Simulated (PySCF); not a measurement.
NMR shielding calculation, with input and output: C$_{3}$H$_{12}$GaNO

- system: C$_{3}$H$_{12}$GaNO
- method: GIAO PBE0/pcSseg-1 NMR shielding, non-relativistic, gas phase (PySCF 2.14.0)

The geometry comes from this level: PBE0-D3(BJ)/ma-def2-SVP. Figures and captions count atoms from 1; the log counts them from 0 in places.

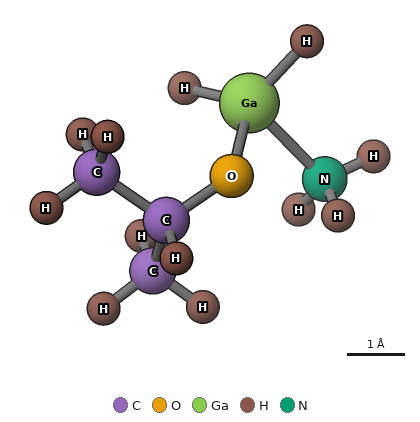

The structure as given in the input (ball-and-stick view, seen at a tilt). Sticks mark near contacts. Bond lengths as drawn: C–C 1.52 to 1.53 Å, C–H 1.10 to 1.11 Å, C–O 1.40 Å, Ga–H 1.57 to 1.58 Å, Ga–N 2.15 Å, Ga–O 1.84 Å and H–N 1.02 Å.

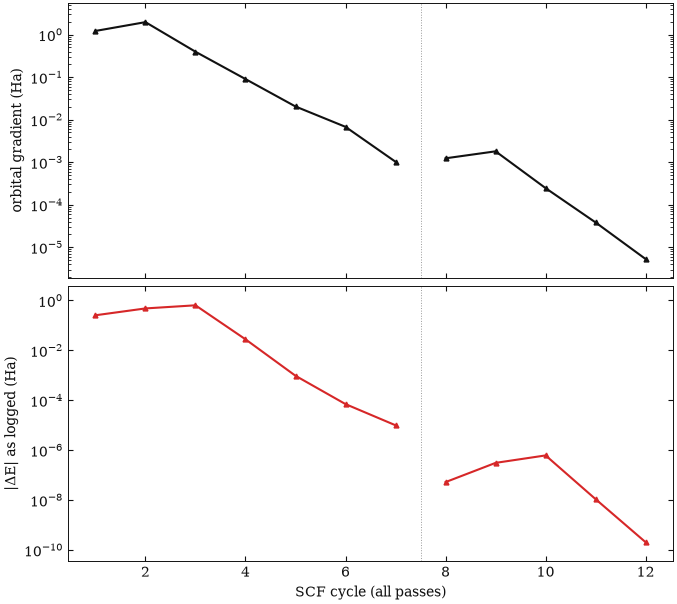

Convergence of the self-consistent field: orbital gradient and size of the energy change against the SCF cycle. The dotted line marks the change from a coarse to the final integration grid. The first 7 cycles use a coarse grid, the final grid takes over at cycle 8, and the field converges after 12 cycles in all.

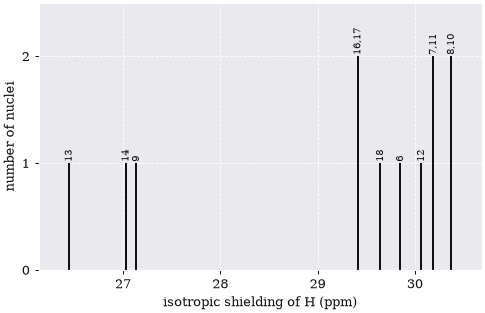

Isotropic shieldings of the hydrogen nuclei in this fixed geometry, labelled by atom number; shielding grows to the right, so chemical shift grows to the left. The least shielded is H13 (26.4 ppm), the most shielded H10 (30.4 ppm).

The input that produced these results follows, with the program's output.

### Input
```
{"job": {"kind": "nmr", "xc": "PBE0", "basis": "pcSseg-1", "pop": false}, "charge": 0, "multiplicity": 1}
C     -0.799918     0.143466     1.288153
C     -0.539388    -0.473588    -0.081158
C     -0.866746     0.506144    -1.206175
O      0.760919    -0.973864    -0.187289
Ga     2.326288    -0.005622    -0.110484
H     -0.563548    -0.583159     2.079789
H     -0.169925     1.035805     1.440045
H     -1.852601     0.448201     1.401568
H     -1.221701    -1.341304    -0.189463
H     -0.712050     0.031340    -2.188748
H     -1.914224     0.844283    -1.159818
H     -0.224091     1.400625    -1.141125
H      2.209036     1.552971     0.101283
H      3.526197    -0.884179     0.394422
N      2.559691    -0.196188    -2.235439
H      1.969237    -1.012156    -2.409729
H      2.169188     0.589009    -2.755071
H      3.499159    -0.382623    -2.583109
```

The first line tells a small driver script what to run in PySCF; the rest is the geometry in Å.

Run as:
```bash
OMP_NUM_THREADS=1 python <driver script> task.json out
```

### Log
```
coarse grid: 62920 points
cycle   1  E = -2175.4422998537  dE = -2.536e-01  |g| = 1.217e+00  |ddm| = 3.555e+00
cycle   2  E = -2174.9652175333  dE =  4.771e-01  |g| = 1.962e+00  |ddm| = 2.577e+00
cycle   3  E = -2175.6016964326  dE = -6.365e-01  |g| = 3.955e-01  |ddm| = 2.196e+00
cycle   4  E = -2175.6292683264  dE = -2.757e-02  |g| = 9.000e-02  |ddm| = 3.359e-01
cycle   5  E = -2175.6302195893  dE = -9.513e-04  |g| = 2.040e-02  |ddm| = 7.057e-02
cycle   6  E = -2175.6302891784  dE = -6.959e-05  |g| = 6.775e-03  |ddm| = 1.919e-02
cycle   7  E = -2175.6302990323  dE = -9.854e-06  |g| = 1.023e-03  |ddm| = 4.903e-03
final grid: 133584 points
cycle   8  E = -2175.6303021711  dE = -5.202e-08  |g| = 1.235e-03  |ddm| = 3.159e-03
cycle   9  E = -2175.6303018643  dE =  3.069e-07  |g| = 1.802e-03  |ddm| = 2.699e-03
cycle  10  E = -2175.6303024747  dE = -6.104e-07  |g| = 2.457e-04  |ddm| = 1.635e-03
cycle  11  E = -2175.6303024854  dE = -1.075e-08  |g| = 3.831e-05  |ddm| = 1.746e-04
cycle  12  E = -2175.6303024856  dE = -2.019e-10  |g| = 5.286e-06  |ddm| = 3.109e-05
converged SCF energy = -2175.6303024856

GIAO shielding tensors (ppm)
atom      isotropic    diamagn.    paramagn.     s11        s22        s33       span
  0 C      155.091     250.695     -95.604    133.762    147.808    183.702     49.940
  1 C      116.215     239.893    -123.678     92.781     99.545    156.319     63.538
  2 C      155.353     252.057     -96.704    134.373    149.296    182.391     48.018
  3 O      227.247     402.622    -175.375    158.263    219.748    303.729    145.466
  4 Ga    1518.579    2641.149   -1122.569   1400.167   1522.875   1632.695    232.528
  5 H       29.851      30.737      -0.886     26.352     27.540     35.661      9.310
  6 H       30.172      32.023      -1.851     26.899     30.425     33.190      6.291
  7 H       30.354      30.667      -0.313     26.044     27.935     37.084     11.040
  8 H       27.137      30.862      -3.725     23.502     25.555     32.353      8.851
  9 H       30.393      32.361      -1.967     26.723     29.197     35.259      8.536
 10 H       30.208      30.926      -0.718     25.773     28.033     36.818     11.045
 11 H       30.066      33.057      -2.992     27.392     30.386     32.418      5.026
 12 H       26.445      29.868      -3.422     20.903     22.346     36.086     15.183
 13 H       27.029      29.235      -2.206     20.506     22.211     38.370     17.864
 14 N      227.862     319.367     -91.506    212.048    221.827    249.711     37.664
 15 H       29.392      31.404      -2.012     23.043     28.155     36.978     13.936
 16 H       29.433      30.805      -1.371     23.449     26.360     38.491     15.042
 17 H       29.645      27.188       2.458     23.135     24.516     41.286     18.150
```

### Results in brief

```tsv
quantity	value
outcome	converged
total energy	−2175.630302 hartree
HOMO	−6.79 eV
LUMO	0.24 eV
dipole moment	4.63 D
isotropic shielding, C	116.2 to 155.4 ppm
isotropic shielding, O	227.2 ppm
isotropic shielding, Ga	1518.6 ppm
isotropic shielding, H	26.4 to 30.4 ppm
isotropic shielding, N	227.9 ppm
hardware	1 CPU thread, shared host
wall time	37 s
peak memory	1.1 GiB
```

### Notes

Spin–orbit coupling is left out, which matters for the heavy atoms.

Hardware: one thread of AMD EPYC 7R43. The machine was shared with other jobs.
